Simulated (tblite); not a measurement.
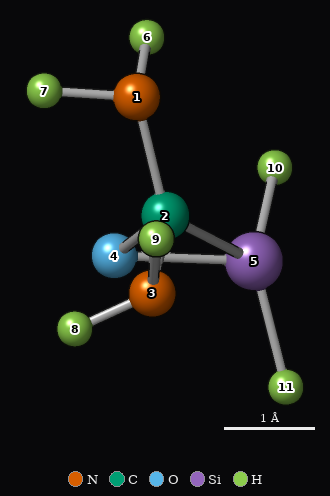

Figure 1. The structure as given in the input (ball-and-stick view, seen at a tilt; atoms are numbered from 1 in the order of the input).

## Geometry relaxation, with input and output: CH₆N₂OSi

CH₆N₂OSi, SMILES NC1(N)O[SiH2]1, computed with GFN2-xTB, R-SCC (tblite 0.8.0).

The geometry: force field.

Input file (xtb_job.py)
```python
# GFN2-xTB geometry optimisation
import json
import numpy as np
from tblite.interface import Calculator
from rdkit import Chem
from scipy.optimize import minimize

mol = Chem.MolFromMolFile("molecule.sdf", removeHs=False, sanitize=False)
symbols = [a.GetSymbol() for a in mol.GetAtoms()]
numbers = np.array([a.GetAtomicNum() for a in mol.GetAtoms()])
positions = mol.GetConformer().GetPositions() / 0.52917721

xtb = Calculator("GFN2-xTB", numbers, positions, charge=0, uhf=0)
xtb.set("verbosity", 0)
last, frames, energies, grads = [None], [], [], []

def fun(x):
    xtb.update(x.reshape(-1, 3))
    last[0] = xtb.singlepoint(last[0])
    return float(last[0].get('energy')), last[0].get('gradient').ravel()

def show(x):
    e, g = fun(x)
    frames.append(x.reshape(-1, 3).tolist())
    energies.append(e)
    grads.append(g.reshape(-1, 3).tolist())
    print(f"{len(energies) - 1:4d} {e:16.9f} {np.abs(g).max():12.3e} {np.linalg.norm(g):12.3e}")

print("step      energy/Eh       max grad     grad norm")
show(positions.ravel())
opt = minimize(fun, positions.ravel(), jac=True, method="CG", callback=show, options={"gtol": 0.0003, "maxiter": 200})
print("converged:", opt.success, "-", opt.message)
fun(opt.x)
res = last[0]
final = opt.x.reshape(-1, 3)
print("final geometry (angstrom)")
for s, p in zip(symbols, final * 0.529177210903):
    print(f"{s:<2} {p[0]:12.6f} {p[1]:12.6f} {p[2]:12.6f}")
print(f"E(total): {res.get('energy'):.8f} Eh")
eps = np.atleast_2d(res.get("orbital-energies")) * 27.211386
occ = np.atleast_2d(res.get("orbital-occupations"))
filled = occ.sum(axis=0) if eps.shape[0] == 1 else occ[0]
homo = np.nonzero(filled > 0.5)[0].max()
print("  MO   occupation   energy/eV")
for i in range(max(0, homo - 4), min(eps.shape[1], homo + 5)):
    print(f"{i + 1:4d} {filled[i]:10.4f} {eps[0, i]:12.4f}")
mu = res.get("dipole") * 2.541746
print(f"|mu|: {np.linalg.norm(mu):.4f} D, components " + " ".join(f"{c:.4f}" for c in mu))
q = res.get("charges")
print("Charges:", " ".join(f"{s}{i + 1}={c:+.4f}" for i, (s, c) in enumerate(zip(symbols, q))))
out = {k: np.asarray(res.get(k)).tolist() for k in ("energy", "gradient", "charges", "dipole", "orbital-energies", "orbital-occupations")}
out.update(symbols=symbols, positions=(positions * 0.529177210903).tolist(), final=final.tolist(), frames=frames, step_energies=energies, grads=grads, success=bool(opt.success))
json.dump(out, open("results.json", "w"))
```

File molecule.sdf
```

     RDKit          3D

 11 11  0  0  0  0  0  0  0  0999 V2000
    0.2192    1.1845    0.8549 N   0  0  0  0  0  0  0  0  0  0  0  0
    0.0970   -0.0513    0.1829 C   0  0  0  0  0  0  0  0  0  0  0  0
    0.2158   -1.1163    1.1157 N   0  0  0  0  0  0  0  0  0  0  0  0
   -0.9372   -0.1637   -0.6702 O   0  0  0  0  0  0  0  0  0  0  0  0
    0.3057   -0.3271   -1.6766 Si  0  0  0  0  0  4  0  0  0  0  0  0
    0.1362    1.9979    0.1541 H   0  0  0  0  0  0  0  0  0  0  0  0
   -0.6595    1.3563    1.3849 H   0  0  0  0  0  0  0  0  0  0  0  0
   -0.6362   -1.3978    1.4313 H   0  0  0  0  0  0  0  0  0  0  0  0
    0.7193   -0.7306    1.9974 H   0  0  0  0  0  0  0  0  0  0  0  0
    0.3425    0.8743   -2.5239 H   0  0  0  0  0  0  0  0  0  0  0  0
    0.2626   -1.6833   -2.2299 H   0  0  0  0  0  0  0  0  0  0  0  0
  2  1  1  0
  3  2  1  0
  4  2  1  0
  5  4  1  0
  5  2  1  0
  6  1  1  0
  7  1  1  0
  8  3  1  0
  9  3  1  0
 10  5  1  0
 11  5  1  0
M  END
$$$$
```

Run on 1 thread of Intel Xeon (Sapphire Rapids), 128 GiB of memory available, shared host.

Launch command:
```bash
python xtb_job.py
```

The program's output
```
step      energy/Eh       max grad     grad norm
   0    -16.798001519    8.304e-02    1.669e-01
   1    -16.813978166    2.560e-02    5.023e-02
   2    -16.816397519    1.143e-02    2.890e-02
   3    -16.818107255    1.171e-02    2.598e-02
   4    -16.819218494    9.782e-03    2.387e-02
   5    -16.820063519    5.993e-03    1.595e-02
   6    -16.820608469    4.878e-03    1.299e-02
   7    -16.820930615    5.616e-03    1.261e-02
   8    -16.821127207    2.694e-03    8.436e-03
   9    -16.821272160    4.085e-03    7.819e-03
  10    -16.821341690    1.855e-03    5.406e-03
  11    -16.821465236    2.391e-03    7.241e-03
  12    -16.821557858    3.466e-03    6.319e-03
  13    -16.821610413    2.183e-03    4.895e-03
  14    -16.821646434    1.472e-03    3.410e-03
  15    -16.821674784    1.552e-03    3.827e-03
  16    -16.821698267    9.405e-04    2.895e-03
  17    -16.821725266    1.350e-03    3.379e-03
  18    -16.821752132    1.501e-03    3.552e-03
  19    -16.821773884    1.437e-03    2.940e-03
  20    -16.821787392    1.010e-03    2.609e-03
  21    -16.821798033    9.992e-04    2.150e-03
  22    -16.821806199    9.982e-04    2.063e-03
  23    -16.821814826    9.238e-04    2.342e-03
  24    -16.821827210    8.793e-04    2.321e-03
  25    -16.821837739    1.242e-03    2.489e-03
  26    -16.821847777    7.605e-04    1.838e-03
  27    -16.821857956    1.001e-03    1.991e-03
  28    -16.821863711    6.907e-04    1.643e-03
  29    -16.821871740    9.123e-04    1.809e-03
  30    -16.821877140    8.467e-04    1.880e-03
  31    -16.821883966    1.070e-03    1.991e-03
  32    -16.821890427    9.300e-04    1.887e-03
  33    -16.821897456    1.143e-03    2.081e-03
  34    -16.821907471    1.151e-03    2.878e-03
  35    -16.821924002    1.696e-03    3.019e-03
  36    -16.821944158    1.096e-03    2.997e-03
  37    -16.821958281    1.570e-03    3.310e-03
  38    -16.821983683    2.079e-03    4.111e-03
  39    -16.822000051    1.123e-03    2.918e-03
  40    -16.822021331    1.242e-03    2.832e-03
  41    -16.822032394    9.388e-04    2.733e-03
  42    -16.822049497    1.025e-03    2.828e-03
  43    -16.822060872    1.382e-03    2.438e-03
  44    -16.822070996    8.962e-04    2.304e-03
  45    -16.822082425    1.105e-03    2.262e-03
  46    -16.822086983    5.644e-04    1.412e-03
  47    -16.822093918    6.060e-04    1.498e-03
  48    -16.822097530    5.246e-04    1.261e-03
  49    -16.822100945    6.983e-04    1.883e-03
  50    -16.822105745    8.123e-04    1.678e-03
  51    -16.822110666    1.003e-03    1.926e-03
  52    -16.822116487    6.521e-04    1.492e-03
  53    -16.822119614    6.297e-04    1.282e-03
  54    -16.822121607    4.109e-04    1.155e-03
  55    -16.822124597    4.296e-04    1.118e-03
  56    -16.822126249    4.849e-04    1.180e-03
  57    -16.822128649    5.278e-04    1.057e-03
  58    -16.822130018    4.526e-04    9.157e-04
  59    -16.822131376    3.274e-04    7.938e-04
  60    -16.822132170    3.483e-04    6.405e-04
  61    -16.822132841    3.298e-04    6.659e-04
  62    -16.822133616    2.840e-04    6.651e-04
converged: True - Optimization terminated successfully.
final geometry (angstrom)
N      0.138313     1.248929     0.819698
C      0.037978    -0.008704     0.179352
N      0.146419    -1.132885     1.045355
O     -1.135153    -0.164499    -0.710226
Si     0.216716    -0.317636    -1.636133
H      0.129101     2.007928     0.150022
H     -0.629864     1.393407     1.473078
H     -0.701597    -1.246293     1.596518
H      0.923364    -0.990772     1.680165
H      0.435048     0.819054    -2.511796
H      0.505075    -1.665628    -2.065432
E(total): -16.82213361 Eh
  MO   occupation   energy/eV
  11     2.0000     -12.4386
  12     2.0000     -11.5932
  13     2.0000     -10.9607
  14     2.0000     -10.5834
  15     2.0000      -9.5806
  16     0.0000      -5.6350
  17     0.0000      -4.6901
  18     0.0000      -3.3655
  19     0.0000      -2.8401
|mu|: 1.1523 D, components 0.6723 0.9359 -0.0002
Charges: N1=-0.3615 C2=+0.1610 N3=-0.3537 O4=-0.4345 Si5=+0.4892 H6=+0.1486 H7=+0.1545 H8=+0.1573 H9=+0.1556 H10=-0.0639 H11=-0.0526
```

Trajectory as extended XYZ (Å, eV, eV/Å), 10 of the 63 frames kept, from step=0 to step=62
```
11
Properties=species:S:1:pos:R:3:forces:R:3 step=0 energy=-457.09691
N     0.2192    1.1845    0.8549   -0.9225   2.7059  -0.9756
C     0.0970   -0.0513    0.1829    2.1013  -0.0602   0.8027
N     0.2158   -1.1163    1.1157    3.9676   1.2390   1.0474
O    -0.9372   -0.1637   -0.6702   -4.2699  -0.1575  -0.4869
Si    0.3057   -0.3271   -1.6766    1.4252  -0.1479  -0.6952
H     0.1362    1.9979    0.1541    0.5910  -1.4018   0.9739
H    -0.6595    1.3563    1.3849    0.5686  -0.3796   0.0644
H    -0.6362   -1.3978    1.4313   -3.0559  -1.1039   0.8140
H     0.7193   -0.7306    1.9974   -0.7594  -0.7750  -1.8910
H     0.3425    0.8743   -2.5239    0.1456  -0.3029   0.1727
H     0.2626   -1.6833   -2.2299    0.2082   0.3840   0.1737
11
Properties=species:S:1:pos:R:3:forces:R:3 step=7 energy=-457.72084
N     0.1863    1.2412    0.8067   -0.0642   0.2888   0.0018
C     0.0907   -0.0220    0.1877    0.1124  -0.1524   0.1344
N     0.2514   -1.1009    1.1100   -0.2145  -0.1435  -0.1780
O    -1.1110   -0.2135   -0.6357   -0.0013   0.0381  -0.2153
Si    0.2047   -0.3216   -1.6337   -0.0566  -0.0285  -0.1350
H     0.1923    1.9987    0.1284   -0.0275  -0.1200   0.1210
H    -0.6131    1.3685    1.4282    0.0965   0.1405  -0.0127
H    -0.6700   -1.4318    1.3910    0.1205  -0.0300   0.0332
H     0.7431   -0.7670    1.9275    0.0578   0.0231   0.0747
H     0.4143    0.8341   -2.4965   -0.0783  -0.0262   0.0739
H     0.3768   -1.6428   -2.1930    0.0551   0.0102   0.1019
11
Properties=species:S:1:pos:R:3:forces:R:3 step=14 energy=-457.74032
N     0.1840    1.2534    0.8031   -0.0106  -0.0057  -0.0473
C     0.0603   -0.0161    0.1892    0.0652  -0.0029  -0.0086
N     0.2288   -1.1175    1.0808   -0.0016   0.0402   0.0392
O    -1.1288   -0.1954   -0.6619    0.0084  -0.0081   0.0262
Si    0.2014   -0.3215   -1.6326   -0.0065   0.0245  -0.0170
H     0.1965    1.9975    0.1137   -0.0241  -0.0575   0.0757
H    -0.5822    1.4273    1.4514    0.0073   0.0091  -0.0217
H    -0.6710   -1.4651    1.3991   -0.0365   0.0272  -0.0169
H     0.7566   -0.8049    1.8889    0.0022  -0.0325  -0.0408
H     0.3783    0.8420   -2.4839   -0.0167  -0.0162  -0.0304
H     0.4415   -1.6568   -2.1271    0.0130   0.0217   0.0415
11
Properties=species:S:1:pos:R:3:forces:R:3 step=21 energy=-457.74444
N     0.1865    1.2521    0.8069    0.0304   0.0179  -0.0118
C     0.0704   -0.0130    0.1871   -0.0216  -0.0176   0.0514
N     0.2206   -1.1214    1.0724    0.0040   0.0113   0.0066
O    -1.1254   -0.1915   -0.6587    0.0155   0.0120  -0.0312
Si    0.2004   -0.3103   -1.6346   -0.0100  -0.0408  -0.0246
H     0.1923    1.9959    0.1201   -0.0020   0.0159   0.0226
H    -0.5802    1.4224    1.4540   -0.0223  -0.0070   0.0198
H    -0.6887   -1.4381    1.3962   -0.0172   0.0057  -0.0003
H     0.7669   -0.8352    1.8769    0.0194  -0.0008  -0.0257
H     0.3535    0.8366   -2.5117   -0.0048  -0.0099  -0.0078
H     0.4692   -1.6545   -2.0879    0.0088   0.0132   0.0010
11
Properties=species:S:1:pos:R:3:forces:R:3 step=28 energy=-457.74623
N     0.1839    1.2535    0.8158    0.0118   0.0094  -0.0272
C     0.0673   -0.0066    0.1847   -0.0027  -0.0158  -0.0082
N     0.2097   -1.1211    1.0632    0.0089   0.0040   0.0160
O    -1.1244   -0.1822   -0.6662   -0.0048  -0.0032  -0.0273
Si    0.2035   -0.3158   -1.6368   -0.0137   0.0058   0.0355
H     0.1904    2.0090    0.1411   -0.0062  -0.0223   0.0149
H    -0.5831    1.4132    1.4655   -0.0165   0.0070   0.0147
H    -0.6995   -1.4153    1.4092   -0.0024   0.0125   0.0028
H     0.7844   -0.8503    1.8530    0.0152  -0.0112  -0.0141
H     0.3445    0.8183   -2.5295    0.0146   0.0217  -0.0181
H     0.4887   -1.6597   -2.0794   -0.0044  -0.0079   0.0109
11
Properties=species:S:1:pos:R:3:forces:R:3 step=34 energy=-457.74742
N     0.1777    1.2517    0.8193   -0.0235   0.0510  -0.0403
C     0.0618   -0.0059    0.1826    0.0209  -0.0036  -0.0102
N     0.2015   -1.1239    1.0572    0.0107   0.0195   0.0250
O    -1.1261   -0.1791   -0.6750   -0.0396   0.0157   0.0124
Si    0.2040   -0.3124   -1.6391    0.0288  -0.0059   0.0177
H     0.1830    2.0112    0.1472   -0.0137  -0.0592   0.0517
H    -0.5878    1.4085    1.4736    0.0173  -0.0001  -0.0261
H    -0.7055   -1.3941    1.4294    0.0243   0.0131   0.0135
H     0.8082   -0.8668    1.8289   -0.0304  -0.0282  -0.0456
H     0.3554    0.8149   -2.5406    0.0049   0.0037   0.0095
H     0.4932   -1.6614   -2.0630    0.0003  -0.0060  -0.0075
11
Properties=species:S:1:pos:R:3:forces:R:3 step=41 energy=-457.75082
N     0.1578    1.2537    0.8242   -0.0292  -0.0361   0.0124
C     0.0490   -0.0015    0.1795   -0.0237   0.0483  -0.0177
N     0.1726   -1.1303    1.0383   -0.0354  -0.0141   0.0372
O    -1.1332   -0.1555   -0.6967    0.0431  -0.0231   0.0234
Si    0.2111   -0.3123   -1.6367    0.0060  -0.0049  -0.0439
H     0.1432    2.0121    0.1543    0.0034   0.0203  -0.0052
H    -0.6076    1.3964    1.4818    0.0169   0.0043  -0.0119
H    -0.7089   -1.3209    1.5105    0.0343   0.0201  -0.0025
H     0.8796   -0.9374    1.7383   -0.0071  -0.0124  -0.0074
H     0.4003    0.8099   -2.5404   -0.0014  -0.0333   0.0353
H     0.5017   -1.6714   -2.0324   -0.0068   0.0309  -0.0197
11
Properties=species:S:1:pos:R:3:forces:R:3 step=48 energy=-457.75259
N     0.1447    1.2542    0.8246    0.0036   0.0144  -0.0256
C     0.0415   -0.0002    0.1781    0.0054   0.0015   0.0184
N     0.1561   -1.1300    1.0366    0.0168  -0.0085   0.0136
O    -1.1330   -0.1582   -0.7059   -0.0117   0.0039   0.0023
Si    0.2165   -0.3178   -1.6358    0.0036   0.0042  -0.0210
H     0.1289    2.0177    0.1590    0.0040  -0.0270   0.0076
H    -0.6179    1.3945    1.4849   -0.0092  -0.0061  -0.0020
H    -0.7060   -1.2768    1.5554   -0.0056   0.0058   0.0192
H     0.9085   -0.9746    1.6974   -0.0120   0.0032  -0.0106
H     0.4211    0.8065   -2.5303    0.0036   0.0022   0.0062
H     0.5048   -1.6725   -2.0434    0.0016   0.0063  -0.0083
11
Properties=species:S:1:pos:R:3:forces:R:3 step=55 energy=-457.75333
N     0.1415    1.2493    0.8222   -0.0019   0.0085  -0.0131
C     0.0387   -0.0069    0.1786    0.0154   0.0159   0.0221
N     0.1490   -1.1321    1.0432    0.0088  -0.0097   0.0032
O    -1.1348   -0.1601   -0.7088   -0.0210  -0.0094   0.0006
Si    0.2154   -0.3167   -1.6365    0.0148   0.0056  -0.0170
H     0.1278    2.0096    0.1535    0.0040  -0.0032   0.0011
H    -0.6254    1.3904    1.4773   -0.0063   0.0053   0.0043
H    -0.7030   -1.2546    1.5851   -0.0080  -0.0006   0.0074
H     0.9182   -0.9834    1.6860   -0.0037  -0.0039  -0.0105
H     0.4318    0.8129   -2.5216   -0.0009   0.0084   0.0077
H     0.5061   -1.6655   -2.0583   -0.0011  -0.0168  -0.0059
11
Properties=species:S:1:pos:R:3:forces:R:3 step=62 energy=-457.75358
N     0.1383    1.2489    0.8197   -0.0022   0.0056   0.0146
C     0.0380   -0.0087    0.1794   -0.0010   0.0019   0.0058
N     0.1464   -1.1329    1.0454   -0.0092  -0.0056   0.0117
O    -1.1352   -0.1645   -0.7102   -0.0040  -0.0007   0.0023
Si    0.2167   -0.3176   -1.6361    0.0008  -0.0109  -0.0060
H     0.1291    2.0079    0.1500    0.0008   0.0020  -0.0075
H    -0.6299    1.3934    1.4731    0.0022  -0.0024  -0.0079
H    -0.7016   -1.2463    1.5965    0.0118   0.0015  -0.0060
H     0.9234   -0.9908    1.6802   -0.0020  -0.0015  -0.0080
H     0.4350    0.8190   -2.5118    0.0030   0.0031  -0.0008
H     0.5051   -1.6656   -2.0654   -0.0001   0.0069   0.0019
```

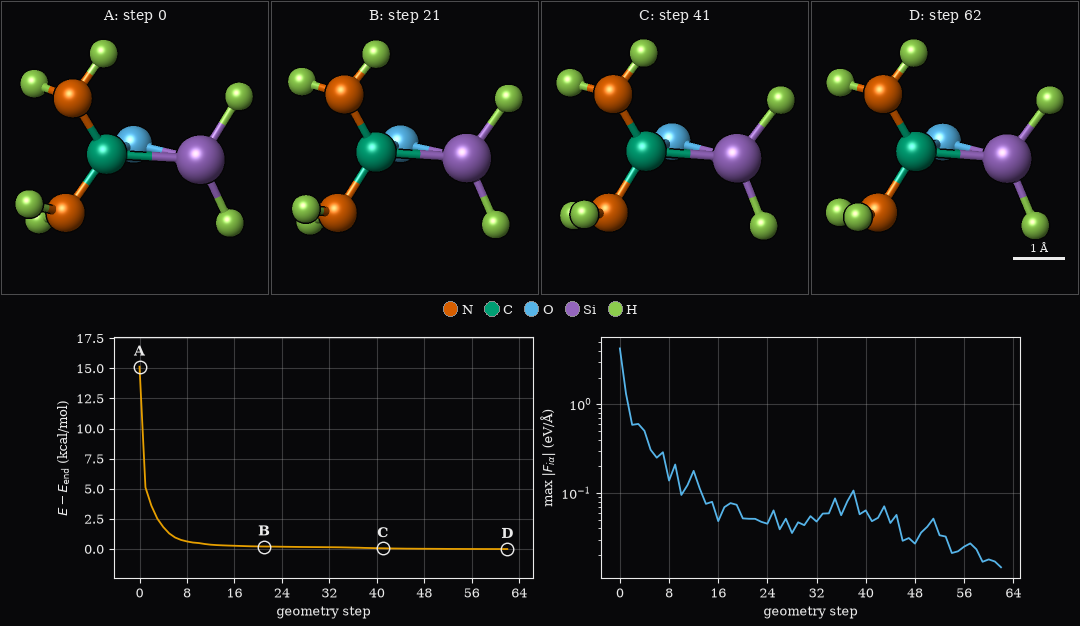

Figure 2. Frames of the relaxation (ball-and-stick view, seen at a tilt) above the curves, on which the letters mark them (steps are counted from 0).

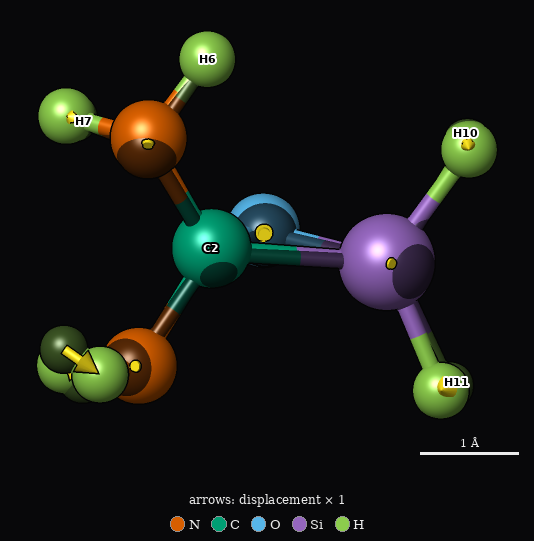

Figure 3. Start (faint) and end (solid) with the displacements as yellow arrows, at true length (ball-and-stick view, seen at a tilt). The two geometries are laid on each other by the best rigid fit. After 62 geometry steps the energy has fallen by 15.1 kcal/mol. The largest force component goes from 4.3 to 0.015 eV/Å. The atom that moves furthest after the best rigid fit is H9 (0.46 Å). By element the largest moves are H 0.46 Å, O 0.20 Å, N 0.11 Å, Si 0.10 Å, C 0.07 Å. Distances before and after: C2–O4 1.345 → 1.480 Å, N3–H9 1.086 → 1.013 Å, N3–H8 0.951 → 1.018 Å, N1–H6 1.077 → 1.012 Å. Among the angles that change: H6–N1–H7 98.1° → 108.1°, O4–Si5–H11 107.9° → 114.7°, C2–O4–Si5 79.1° → 72.4°. (Atoms are counted from 1 in the order of the input.)

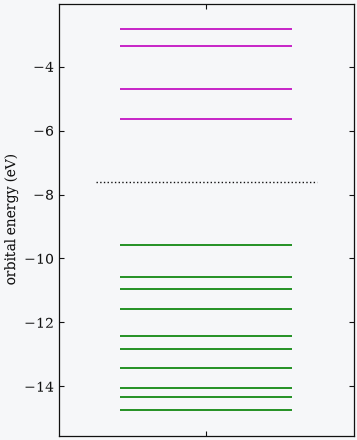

Figure 4. Orbital energies near the frontier; the dotted line parts filled from empty levels, and levels within 0.02 eV of each other stand side by side. Highest filled −9.58 eV, lowest empty −5.64 eV, 3.94 eV apart.

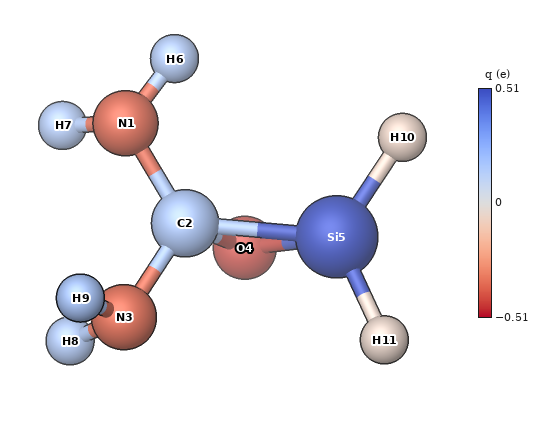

Figure 5. Mulliken charges, as the colour of each atom (ball-and-stick view, seen at a tilt; atoms are numbered from 1 in the order of the input). By element: N −0.36 to −0.35, C +0.16, O −0.43, Si +0.49 and H −0.06 to +0.16 e.

Summary

```json
{"quantity": "outcome", "value": "converged"}
{"quantity": "total energy", "value": "−16.822134 hartree"}
{"quantity": "basis functions", "value": "31"}
{"quantity": "largest force", "value": "0.016 eV/Å"}
{"quantity": "HOMO", "value": "−9.58 eV"}
{"quantity": "LUMO", "value": "−5.64 eV"}
{"quantity": "dipole moment", "value": "1.15 D"}
{"quantity": "wall time", "value": "0.82 s"}
{"quantity": "peak memory", "value": "0.11 GiB"}
```
